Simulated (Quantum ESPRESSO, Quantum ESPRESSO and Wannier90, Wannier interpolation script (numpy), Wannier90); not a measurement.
**Spin Hall response of honeycomb As sheet capped with H on both sides**

Aim: the intrinsic spin Hall conductivity of honeycomb As sheet capped with H on both sides and its change with filling.

Calculated with Quantum ESPRESSO and Wannier90; PBE, plane waves, spinors with spin–orbit coupling; Wannier interpolation.

**1. Set-up**

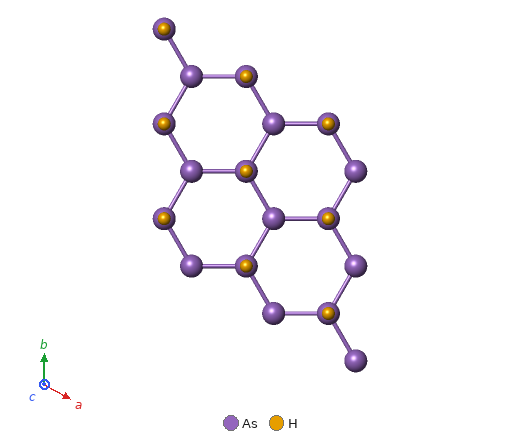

The starting structure, seen from above (arsenic purple, hydrogen orange). 3×3×1 cells are drawn.

The cell holds 4 atoms: 2 As and 2 H. Its edges and angles: a = 4.361 Å, b = 4.361 Å, c = 16.150 Å, α = 90.0°, β = 90.0°, γ = 120.0°. own sheet built from covalent radii, 13 A of vacuum; start for a relaxation. Vacuum lies along c.

 

**2. Coarse relaxation**

The built sheet is only a guess, so atoms and in-plane cell are relaxed first, cheaply: no spin–orbit coupling and a coarse mesh. The height of the cell is held.

Input file relax.in:

```
&control
  calculation = 'vc-relax', prefix = 'w', outdir = './tmp', pseudo_dir = './pseudo', forc_conv_thr = 2e-03, etot_conv_thr = 1e-5, nstep = 45
/
&system
  ibrav = 0, nat = 4, ntyp = 2
  ecutwfc = 76
  occupations = 'smearing', smearing = 'fd', degauss = 0.003675
/
&electrons
  conv_thr = 1e-09, mixing_beta = 0.4, electron_maxstep = 100
/
&ions
/
&cell
  cell_dofree = '2Dxy', press_conv_thr = 2.0
/
CELL_PARAMETERS angstrom
 4.3609310000 0.0000000000 0.0000000000
 -2.1804650000 3.7766770000 0.0000000000
 0.0000000000 0.0000000000 16.1500000000
ATOMIC_SPECIES
 As 1.0 As.upf
 H 1.0 H.upf
ATOMIC_POSITIONS crystal
 As 0.3333333300 0.6666666700 0.5046439600
 As 0.6666666700 0.3333333300 0.4953560400
 H 0.3333333300 0.6666666700 0.5975232200
 H 0.6666666700 0.3333333300 0.4024767800
K_POINTS automatic
 4 4 1 0 0 0
```

Launch:

```console
OMP_NUM_THREADS=1 mpirun -n 4 pw.x -nk 4 -in relax.in > relax.out
```

Output:

```text
[excerpt: banner, timings and solver notes left out]
Program PWSCF v.7.5 starts
     bravais-lattice index     =            0
     lattice parameter (alat)  =       8.2410  a.u.
     unit-cell volume          =    1794.9741 (a.u.)^3
     number of atoms/cell      =            4
     number of atomic types    =            2
     number of electrons       =        32.00
     number of Kohn-Sham states=           20
[...]
Called by electrons:
     Called by c_bands:
     Called by *egterg:
     Called by h_psi:
                                        0.00s GPU  (     427 calls)
     General routines
     Parallel routines
=------------------------------------------------------------------------------=
   JOB DONE.
=------------------------------------------------------------------------------=
=------------------------------------------------------------------------------=
   JOB DONE.
=------------------------------------------------------------------------------=
[key lines of the parts left out:]
!    total energy              =    -426.55319146 Ry
the Fermi energy is    -1.0126 ev
convergence has been achieved in  11 iterations
```

Wall time 81 s (4 MPI ranks of Arm Neoverse V2, shared host); 5.4 min of CPU time.

Over 12 geometries the lattice constant goes from 4.361 to 4.511 Å and the thickness between the outer atoms from 3.15 to 3.05 Å; the total force ends at 0.014 eV/Å.

**3. Relaxation**

A finer mesh and a tighter force limit finish the relaxation; a new start also renews the basis for the changed cell.

Input file relax.in:

```
&control
  calculation = 'vc-relax', prefix = 'w', outdir = './tmp', pseudo_dir = './pseudo', forc_conv_thr = 4e-04, etot_conv_thr = 1e-5, nstep = 45
/
&system
  ibrav = 0, nat = 4, ntyp = 2
  ecutwfc = 76
  occupations = 'smearing', smearing = 'fd', degauss = 0.003675
/
&electrons
  conv_thr = 1e-09, mixing_beta = 0.4, electron_maxstep = 100
/
&ions
/
&cell
  cell_dofree = '2Dxy', press_conv_thr = 0.5
/
CELL_PARAMETERS angstrom
 4.5105676967 0.0000000000 0.0000000000
 -2.2552838483 3.9062662108 0.0000000000
 0.0000000000 0.0000000000 16.1500000000
ATOMIC_SPECIES
 As 1.0 As.upf
 H 1.0 H.upf
ATOMIC_POSITIONS crystal
 As 0.3333333333 0.6666666667 0.4996753529
 As 0.6666666667 0.3333333333 0.5003246471
 H 0.3333333333 0.6666666667 0.5944541038
 H 0.6666666667 0.3333333333 0.4055458962
K_POINTS automatic
 6 6 1 0 0 0
```

Output:

```text
[excerpt: banner, timings and solver notes left out]
[banner, memory and clock lines left out]
     bravais-lattice index     =            0
     lattice parameter (alat)  =       8.5237  a.u.
     unit-cell volume          =    1920.2694 (a.u.)^3
     number of atoms/cell      =            4
     number of atomic types    =            2
     number of electrons       =        32.00
     number of Kohn-Sham states=           20
[...]
total   stress  (Ry/bohr**3)                   (kbar)     P=        0.68
   0.00001592  -0.00000000  -0.00000000            2.34       -0.00       -0.00
  -0.00000000   0.00001592  -0.00000000           -0.00        2.34       -0.00
  -0.00000000  -0.00000000  -0.00001804           -0.00       -0.00       -2.65
     XML data file, charge density, pseudopotentials, collected wavefunctions
                                        0.00s GPU  (     545 calls)
                                        0.00s GPU  (     545 calls)
[key lines of the parts left out:]
!    total energy              =    -426.55685560 Ry
the Fermi energy is    -0.7702 ev
convergence has been achieved in  11 iterations
```

Wall time 85 s (4 MPI ranks).

Over 7 geometries the lattice constant goes from 4.511 to 4.574 Å and the thickness between the outer atoms from 3.05 to 3.06 Å; the total force ends at 7.0e-4 eV/Å.

**4. The state with spin–orbit coupling**

Without spin–orbit coupling the spin Hall conductivity of a non-magnetic crystal vanishes, so the run uses two-component states. It also sets the energy scale for the windows of the Wannier step.

Input file scf.in:

```
&control
  calculation = 'scf', prefix = 'w', outdir = './tmp', pseudo_dir = './pseudo'
/
&system
  ibrav = 0, nat = 4, ntyp = 2
  ecutwfc = 71
  occupations = 'smearing', smearing = 'fd', degauss = 0.003675
  nbnd = 43
  noncolin = .true., lspinorb = .true.
/
&electrons
  conv_thr = 1e-09, mixing_beta = 0.4, mixing_mode = 'plain', electron_maxstep = 100
/
CELL_PARAMETERS angstrom
 4.57359651 0.00000000 0.00000000
 -2.28679826 3.96085076 0.00000000
 0.00000000 0.00000000 16.15000000
ATOMIC_SPECIES
 As 1.0 As.upf
 H 1.0 H.upf
ATOMIC_POSITIONS crystal
 As 0.33333333 0.66666667 0.49980667
 As 0.66666667 0.33333333 0.50019333
 H 0.33333333 0.66666667 0.59465662
 H 0.66666667 0.33333333 0.40534338
K_POINTS automatic
 5 5 1 0 0 0
```

Launch:

```console
OMP_NUM_THREADS=1 mpirun -n 4 pw.x -nk 4 -in scf.in > scf.out
```

Output:

```text
[excerpt: banner, timings and solver notes left out]
[banner, memory and clock lines left out]
     bravais-lattice index     =            0
     lattice parameter (alat)  =       8.6428  a.u.
     unit-cell volume          =    1974.3105 (a.u.)^3
     number of atoms/cell      =            4
     number of atomic types    =            2
     number of electrons       =        32.00
     number of Kohn-Sham states=           43
     kinetic-energy cutoff     =      71.0000  Ry
     charge density cutoff     =     284.0000  Ry
     scf convergence threshold =      1.0E-09
     mixing beta               =       0.4000
     number of iterations used =            8  plain     mixing
     Exchange-correlation= PBE
                           (   1   4   3   4   0   0   0)
     Non magnetic calculation with spin-orbit
     celldm(1)=   8.642845  celldm(2)=   0.000000  celldm(3)=   0.000000
     celldm(4)=   0.000000  celldm(5)=   0.000000  celldm(6)=   0.000000
     crystal axes: (cart. coord. in units of alat)
               a(1) = (   1.000000   0.000000   0.000000 )
               a(2) = (  -0.500000   0.866025   0.000000 )
               a(3) = (   0.000000   0.000000   3.531138 )
     reciprocal axes: (cart. coord. in units 2 pi/alat)
               b(1) = (  1.000000  0.577350 -0.000000 )
               b(2) = (  0.000000  1.154701  0.000000 )
               b(3) = (  0.000000 -0.000000  0.283195 )
     PseudoPot. # 1 for As read from file:
     ./pseudo/As.upf
     Pseudo is Norm-conserving + core correction, Zval = 15.0
     Generated using ONCVPSP code by D. R. Hamann
     PseudoPot. # 2 for H  read from file:
     ./pseudo/H.upf
     Pseudo is Norm-conserving, Zval =  1.0
     Generated using ONCVPSP code by D. R. Hamann
     atomic species   valence    mass     pseudopotential
     As               15.00     1.00000     As( 1.00)
     H                 1.00     1.00000     H ( 1.00)
     12 Sym. Ops., with inversion, found
   Cartesian axes
     site n.     atom                  positions (alat units)
         1        As     tau(   1) = (  -0.0000000   0.5773503   1.7648863  )
         2        As     tau(   2) = (   0.5000000   0.2886751   1.7662516  )
         3        H      tau(   3) = (  -0.0000000   0.5773503   2.0998145  )
         4        H      tau(   4) = (   0.5000000   0.2886751   1.4313234  )
     number of k points=     5  Fermi-Dirac smearing, width (Ry)=  0.0037
                       cart. coord. in units 2pi/alat
[... cut ...]
   -38.0032 -38.0032 -37.9749 -37.9749 -37.9612 -37.9612 -37.9558 -37.9558
   -37.2901 -37.2901 -37.2482 -37.2482 -37.2421 -37.2421 -37.2415 -37.2415
   -37.2283 -37.2283 -37.2221 -37.2221 -14.9590 -14.9590 -10.3498 -10.3498
    -6.3911  -6.3911  -4.9065  -4.9065  -4.6631  -4.6631  -4.6514  -4.6514
    -0.4500  -0.4500  -0.2825  -0.2825   0.7484   0.7484   1.9237   1.9237
     2.4744   2.4744   3.8217
          k = 0.0000 0.2309 0.0000 ( 19974 PWs)   bands (ev):
   -38.0014 -38.0014 -37.9785 -37.9785 -37.9595 -37.9595 -37.9559 -37.9559
   -37.2885 -37.2885 -37.2573 -37.2573 -37.2391 -37.2391 -37.2370 -37.2370
   -37.2262 -37.2262 -37.2224 -37.2224 -14.6932 -14.6932 -10.9702 -10.9702
    -6.6482  -6.6482  -5.1365  -5.1365  -4.9056  -4.9056  -3.8904  -3.8904
    -0.2998  -0.2998   0.5805   0.5805   0.9328   0.9328   2.2517   2.2517
     2.8158   2.8158   3.6248
          k = 0.0000 0.4619 0.0000 ( 19916 PWs)   bands (ev):
   -37.9967 -37.9967 -37.9849 -37.9849 -37.9578 -37.9578 -37.9555 -37.9555
   -37.2838 -37.2838 -37.2679 -37.2679 -37.2342 -37.2342 -37.2340 -37.2340
   -37.2249 -37.2249 -37.2215 -37.2215 -14.0140 -14.0140 -12.1645 -12.1645
    -6.4904  -6.4904  -5.5709  -5.5709  -5.3981  -5.3981  -3.4139  -3.4139
     1.0695   1.0695   1.3929   1.3929   2.4310   2.4310   2.6367   2.6367
     3.1843   3.1843   3.8930
          k = 0.2000 0.3464 0.0000 ( 19981 PWs)   bands (ev):
   -37.9982 -37.9982 -37.9839 -37.9839 -37.9585 -37.9585 -37.9559 -37.9559
   -37.2853 -37.2853 -37.2663 -37.2663 -37.2360 -37.2360 -37.2343 -37.2343
   -37.2248 -37.2248 -37.2226 -37.2226 -14.1963 -14.1963 -11.8771 -11.8771
    -6.5265  -6.5265  -5.8206  -5.8206  -5.2727  -5.2727  -2.7188  -2.7188
    -0.2283  -0.2283   1.2381   1.2381   2.3780   2.3780   2.8082   2.8082
     2.9833   2.9833   3.5170
          k = 0.2000 0.5774 0.0000 ( 19910 PWs)   bands (ev):
   -37.9937 -37.9937 -37.9882 -37.9882 -37.9580 -37.9580 -37.9553 -37.9553
   -37.2802 -37.2802 -37.2728 -37.2728 -37.2346 -37.2346 -37.2319 -37.2319
   -37.2242 -37.2242 -37.2220 -37.2220 -13.5668 -13.5668 -12.7291 -12.7291
    -6.3021  -6.3021  -6.0918  -6.0918  -5.7063  -5.7063  -2.0600  -2.0600
     0.3287   0.3287   1.8267   1.8267   2.2370   2.2370   2.8261   2.8261
     3.9647   3.9647   4.1391
     the Fermi energy is    -1.2186 ev
!    total energy              =    -426.44980546 Ry
     estimated scf accuracy    <          5.9E-11 Ry
     smearing contrib. (-TS)   =      -0.00000000 Ry
     internal energy E=F+TS    =    -426.44980546 Ry
     The total energy is F=E-TS. E is the sum of the following terms:
     one-electron contribution =   -1017.16465085 Ry
     hartree contribution      =     510.46269983 Ry
     xc contribution           =     -96.25735360 Ry
     ewald contribution        =     176.50949917 Ry
     convergence has been achieved in   9 iterations
     XML data file, charge density, pseudopotentials, collected wavefunctions
                                        0.00s GPU  (     102 calls)
                                        0.00s GPU  (     102 calls)
```

Elapsed: 52 s, on 4 MPI ranks.

Read from the output:

```
Fermi energy : -1.219 eV
```

The run, held to time reversal, converged; its Fermi energy lies at -1.22 eV on this program's zero.

**5. States along a path**

A path that lies mostly off the mesh serves as the test of the interpolation.

Input file bands.in:

```
&control
  calculation = 'bands', prefix = 'w', outdir = './tmp', pseudo_dir = './pseudo', verbosity = 'low'
/
&system
  ibrav = 0, nat = 4, ntyp = 2
  ecutwfc = 71
  occupations = 'smearing', smearing = 'fd', degauss = 0.003675
  nbnd = 43
  noncolin = .true., lspinorb = .true.
/
&electrons
  conv_thr = 1e-09, mixing_beta = 0.4, mixing_mode = 'plain', electron_maxstep = 100, diago_full_acc = .true.
/
CELL_PARAMETERS angstrom
 4.57359651 0.00000000 0.00000000
 -2.28679826 3.96085076 0.00000000
 0.00000000 0.00000000 16.15000000
ATOMIC_SPECIES
 As 1.0 As.upf
 H 1.0 H.upf
ATOMIC_POSITIONS crystal
 As 0.33333333 0.66666667 0.49980667
 As 0.66666667 0.33333333 0.50019333
 H 0.33333333 0.66666667 0.59465662
 H 0.66666667 0.33333333 0.40534338
K_POINTS crystal_b
4
 0.00000000 0.00000000 0.00000000 10
 0.50000000 0.00000000 0.00000000 10
 0.33333333 0.33333333 0.00000000 10
 0.00000000 0.00000000 0.00000000 10
```

Launch:

```console
OMP_NUM_THREADS=1 mpirun -n 4 pw.x -nk 4 -in bands.in > bands.out
```

Output:

```text
[excerpt: banner, timings and solver notes left out]
[banner, memory and clock lines left out]
     bravais-lattice index     =            0
     lattice parameter (alat)  =       8.6428  a.u.
     unit-cell volume          =    1974.3105 (a.u.)^3
     number of atoms/cell      =            4
     number of atomic types    =            2
     number of electrons       =        32.00
     number of Kohn-Sham states=           43
     kinetic-energy cutoff     =      71.0000  Ry
     charge density cutoff     =     284.0000  Ry
     Exchange-correlation= PBE
[...]
2.5029   2.5029   3.8205
          k = 0.0000 0.0000 0.0000 ( 19995 PWs)   bands (ev):
   -38.0032 -38.0032 -37.9749 -37.9749 -37.9612 -37.9612 -37.9558 -37.9558
   -37.2901 -37.2901 -37.2482 -37.2482 -37.2421 -37.2421 -37.2415 -37.2415
   -37.2283 -37.2283 -37.2221 -37.2221 -14.9590 -14.9590 -10.3498 -10.3498
    -6.3910  -6.3910  -4.9065  -4.9065  -4.6631  -4.6631  -4.6514  -4.6514
    -0.4500  -0.4500  -0.2825  -0.2825   0.7485   0.7485   1.9237   1.9237
     2.4744   2.4744   3.8217
     XML data file, pseudopotentials, collected wavefunctions
                                        0.00s GPU  (     388 calls)
                                        0.00s GPU  (     388 calls)
```

Elapsed: 2.9 min, on 4 MPI ranks.

**6. Non-self-consistent run**

This interface needs every point of a uniform mesh, without symmetry, and many empty states for the outer window.

Input file nscf.in:

```
&control
  calculation = 'nscf', prefix = 'w', outdir = './tmp', pseudo_dir = './pseudo', verbosity = 'low'
/
&system
  ibrav = 0, nat = 4, ntyp = 2
  ecutwfc = 71
  occupations = 'smearing', smearing = 'fd', degauss = 0.003675
  nbnd = 88
  noncolin = .true., lspinorb = .true.
  nosym = .true., noinv = .true.
/
&electrons
  conv_thr = 1e-09, mixing_beta = 0.4, mixing_mode = 'plain', electron_maxstep = 100, diago_full_acc = .true.
/
CELL_PARAMETERS angstrom
 4.57359651 0.00000000 0.00000000
 -2.28679826 3.96085076 0.00000000
 0.00000000 0.00000000 16.15000000
ATOMIC_SPECIES
 As 1.0 As.upf
 H 1.0 H.upf
ATOMIC_POSITIONS crystal
 As 0.33333333 0.66666667 0.49980667
 As 0.66666667 0.33333333 0.50019333
 H 0.33333333 0.66666667 0.59465662
 H 0.66666667 0.33333333 0.40534338
K_POINTS crystal
16
 0.0000000000 0.0000000000 0.0000000000 0.06250000
 0.0000000000 0.2500000000 0.0000000000 0.06250000
 0.0000000000 0.5000000000 0.0000000000 0.06250000
 ... (the rest of the uniform mesh)
```

Launch:

```console
OMP_NUM_THREADS=1 mpirun -n 4 pw.x -nk 4 -in nscf.in > nscf.out
```

Output:

```text
[excerpt: banner, timings and solver notes left out]
[banner, memory and clock lines left out]
     bravais-lattice index     =            0
     lattice parameter (alat)  =       8.6428  a.u.
     unit-cell volume          =    1974.3105 (a.u.)^3
     number of atoms/cell      =            4
     number of atomic types    =            2
     number of electrons       =        32.00
     number of Kohn-Sham states=           88
     kinetic-energy cutoff     =      71.0000  Ry
     charge density cutoff     =     284.0000  Ry
[...]
5.5015   5.5015   5.6557   5.6557   5.9439   5.9439   6.2504   6.2504
     6.4354   6.4354   6.8756   6.8756   7.0805   7.0805   7.4425   7.4425
     7.7498   7.7498   8.3150   8.3150   8.7299   8.7299   8.9005   8.9005
     9.1591   9.1591   9.8225   9.8225   9.9905   9.9905  10.4697  10.4697
    10.6363  10.6363  11.0152  11.0152  11.7113  11.7113  12.2424  12.2424
     the Fermi energy is    -1.1989 ev
     (compare with:    -1.2186 eV, computed in scf)
     XML data file, pseudopotentials, collected wavefunctions
                                        0.00s GPU  (     305 calls)
                                        0.00s GPU  (     305 calls)
```

Elapsed: 5.2 min, on 4 MPI ranks; 21 min of CPU time.

**7. The interface to Wannier90**

Overlaps between neighbouring points give spreads and the position operator; the spin matrices serve the spin current.

Input file pw2wan.in:

```
&inputpp
  outdir = './tmp', prefix = 'w', seedname = 'w'
  write_mmn = .true., write_amn = .true., write_spn = .true., spn_formatted = .true.
/
```

Launch:

```console
OMP_NUM_THREADS=1 mpirun -n 4 pw2wannier90.x -in pw2wan.in > pw2wannier90.out
```

Output:

```text
[excerpt: banner, timings and solver notes left out]
[banner, memory and clock lines left out]
     Reading nscf_save data
     ./tmp/w.save/
     IMPORTANT: XC functional enforced from input :
     Exchange-correlation= PBE
                           (   1   4   3   4   0   0   0)
     Any further DFT definition will be discarded
     Please, verify this is what you really want
     Reading collected, re-writing distributed wavefunctions
      Spin CASE ( non-collinear )
  Wannier mode is: standalone
  -----------------
  *** Reading nnkp
  -----------------
[...]
-0.000005    0.577353    1.764898  1  1  1    1.000000
[... cut ...]
  *** Compute  A projections
  Number of local k points =       16
  AMN calculated
  ---------------
  *** Compute  M
  ---------------
  Number of local k points =       16
  MMN calculated
  ------------------
  *** Compute  Spin
  ------------------
  Number of local k points =       16
  SPIN calculated
  *** Orbital terms are not computed
  *** SHC terms are not computed
  ----------------
  *** Write bands
  ----------------
  *** Plot info is not printed
  *** Parity info is not printed
  ------------
  *** Stop pp
  ------------
     Internal routines:
     Internal routines:
```

Wall time 32 s (4 MPI ranks); 2.1 min of CPU time.

(Part 1 of 3 ends here.)

[Logs and program files are shortened in this print: banners, set-up blocks, solver, clock and traceback lines can be left out without a mark of their own.]

[Logs are printed without paths, hosts, clocks, repeated set-up lines and the standing remarks that a program may print on its own settings, such as how far it seeks lower states.]

[Hosts, paths, dates, database ids (printed as entryN), source tags and the programs' standing remarks are cut or masked in the printed files.]

[Where a cell is said to come from a database of computed structures, the database is the Materials Project.]

[Lattice constants of own cells that a recipe calls measured were typed without a cited source.]
